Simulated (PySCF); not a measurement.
**Atomic calculation, with input and output: Au²⁺**

Au²⁺, configuration 1s2 2s2 2p6 3s2 3p6 3d10 4s2 4p6 4d10 4f14 5s2 5p6 5d9, multiplicity 2. Computed at this level: unrestricted HF, jorge-DZP-DKH, non-relativistic, point nucleus (PySCF).

The input:
```python
from pyscf import gto, scf, dft, mp, cc
import basis_set_exchange as bse
mol = gto.M(atom="Au 0 0 0", charge=2, spin=1, symmetry="D2h",
            basis=gto.basis.parse(bse.get_basis("jorge-DZP-DKH", elements=["Au"], fmt="nwchem", header=False)))
mf = scf.UHF(mol)
mf.irrep_nelec = {'Ag': (11, 10), 'B1g': (3, 3), 'B2g': (3, 3), 'B3g': (3, 3), 'Au': (1, 1), 'B1u': (6, 6), 'B2u': (6, 6), 'B3u': (6, 6)}
mf.kernel()
```

The script is an equivalent of what the driver set up; the driver started from orbitals of its own, so the log can be shorter than this script's would be, and it computed the properties (radii, ⟨L²⟩, response) afterwards. It held the occupations shell by shell, which the script's counts by irreducible representation don't always enforce.

Launched within a batch (the task file carries these settings):
```bash
OMP_NUM_THREADS=1 python <driver script> TASK.json OUT
```

Log (extracts):
```
damping factor = 0
level_shift factor = 0
DIIS = <class 'pyscf.scf.diis.CDIIS'>
diis_start_cycle = 1
diis_space = 10
diis_damp = 0
SCF conv_tol = 1e-09
SCF conv_tol_grad = None
number electrons alpha = 39  beta = 38
cycle= 1 E= -17375.3034624572  delta_E= -0.00317  |g|= 0.0165  |ddm|= 0.047
cycle= 2 E= -17375.3035313257  delta_E= -6.89e-05  |g|= 0.00261  |ddm|= 0.00697
cycle= 3 E= -17375.3035331481  delta_E= -1.82e-06  |g|= 0.000276  |ddm|= 0.00152
cycle= 4 E= -17375.3035331638  delta_E= -1.56e-08  |g|= 7.55e-05  |ddm|= 0.000269
cycle= 5 E= -17375.3035331659  delta_E= -2.11e-09  |g|= 1.01e-05  |ddm|= 9.3e-05
cycle= 6 E= -17375.3035331659  delta_E= -4.73e-11  |g|= 1.41e-06  |ddm|= 2.04e-05
converged SCF energy = -17375.3035331659  <S^2> = 0.75126119  2S+1 = 2.0012608
```

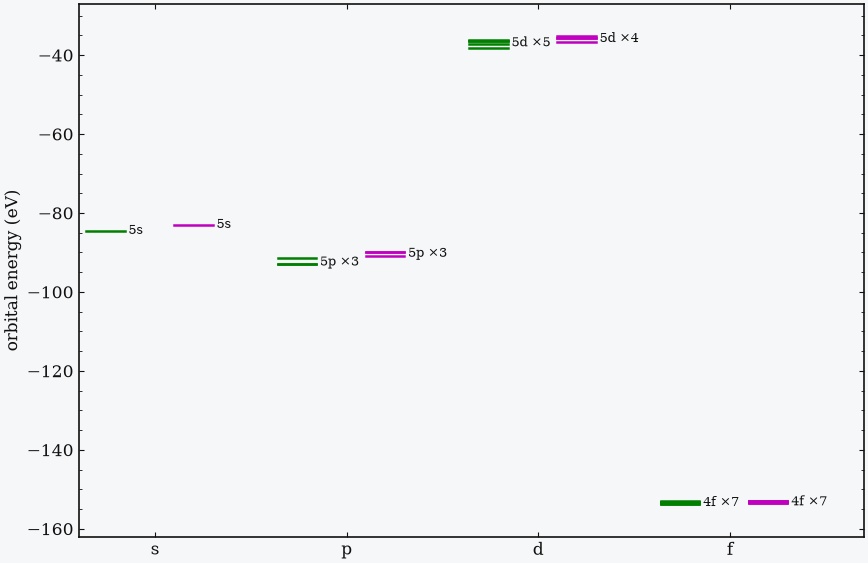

Fig. 1: Orbital energies of the mean field, from the top down to −153.8 eV, by angular momentum, α spin at the left of each column and β at the right; ×n counts the orbitals under one label. The highest filled orbital is 5d β at −35.3 eV, the lowest empty one d β at −20.3 eV.

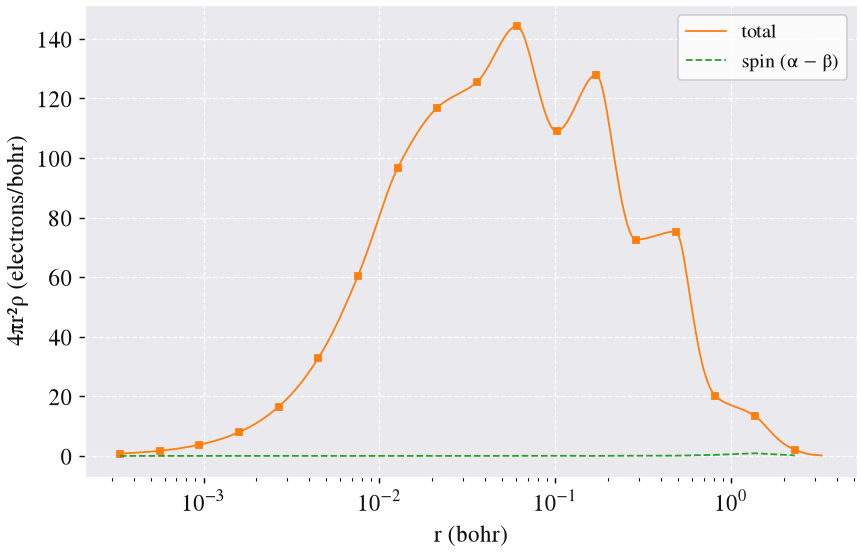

Fig. 2: Spherically averaged radial density 4πr²ρ of the mean field and its spin part; markers are the stored points, which are sparse, and the line is a monotone interpolation between them. The largest stored value is 144 electrons/bohr at r = 0.061 bohr. Root-mean-square radii of the shells: 4d 0.506, 4f 0.528, 4s 0.563, 5p 1.21, 5d 1.59, 5s 1.61 bohr.

What the run reported:

- outcome: converged
- total energy: −17375.3035 hartree
- kinetic energy: 18115.7577 hartree
- −E/T (1 by the virial theorem at the basis-set limit): 0.9591
- ⟨S²⟩: 0.751
- ⟨L²⟩: 6.02
- SCF iterations: 6
- hardware: 1 thread of Arm Neoverse N1, 40 GiB of memory available, shared host
- wall time: 0.55 s

What is odd here:

This input holds a deliberate oddity: basis contracted for another Hamiltonian. The program ran to the end. Its numbers are those of this setting; this run alone doesn't show how far the oddity moves them. Relativity is left out, which matters for an atom this heavy.
